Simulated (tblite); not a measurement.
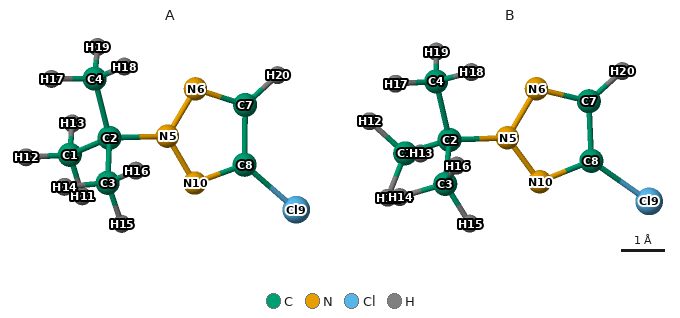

Two geometries of C$_{6}$H$_{10}$ClN$_{3}$, drawn at one scale. One is the start of a relaxation, the other its converged end. Style: ball-and-stick. Shown from a free direction.

Level of theory: GFN2-xTB geometry optimisation, gas phase in tblite 0.8.0. 

> Which of the two is the end point?

Structure A is the relaxed one. The energy falls by 0.865 eV in 81 geometry steps. The atom that moves furthest after the best rigid fit is H11 (1.04 Å). Largest moves by element: H 1.04 Å, Cl 0.37 Å, C 0.19 Å, N 0.15 Å. Among the contacts that change: C8–Cl9 1.754 → 1.697 Å, C1–H12 1.135 → 1.087 Å, C8–N10 1.375 → 1.328 Å, N5–N6 1.348 → 1.305 Å. Bond angles that change, for instance: C1–C2–N5 113.7° → 107.6°, C2–C4–H19 104.6° → 110.5°, N6–N5–N10 109.3° → 115.0°. Groups turn about C1–C2 by about 50°, C2–C3 by about 25°.
